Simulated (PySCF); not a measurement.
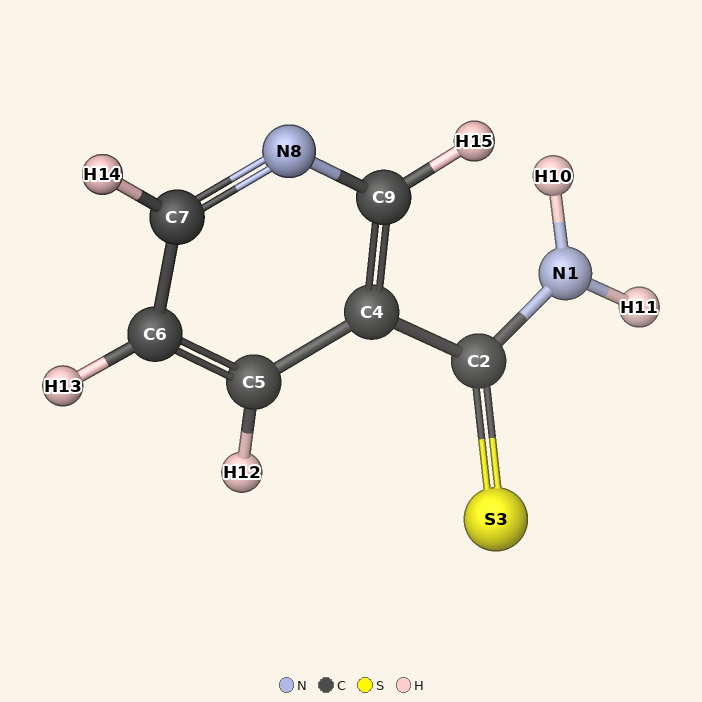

The geometry was computed by an optimisation with GFN2-xTB. No frequency run is at hand to confirm it as a minimum.

Give these bond angles: N1–C2–S3, N1–C2–C4, C2–N1–H10, C2–N1–H11, C2–C4–C5, C4–C5–C6, C4–C5–H12, C4–C9–N8, C5–C4–C9, C6–C7–H14, C7–C6–H13, N8–C7–H14.

```csv
angle,degrees
N1–C2–S3,120.4
N1–C2–C4,118.2
C2–N1–H10,122.2
C2–N1–H11,118.2
C2–C4–C5,120.5
C4–C5–C6,119.2
C4–C5–H12,119.2
C4–C9–N8,123.6
C5–C4–C9,117.2
C6–C7–H14,121.4
C7–C6–H13,120.7
N8–C7–H14,115.5
```

Cost: the TDDFT B3LYP/def2-SVPD run behind this (15 atoms in its input) took 50 s (wall time) on one thread (processor not recorded).
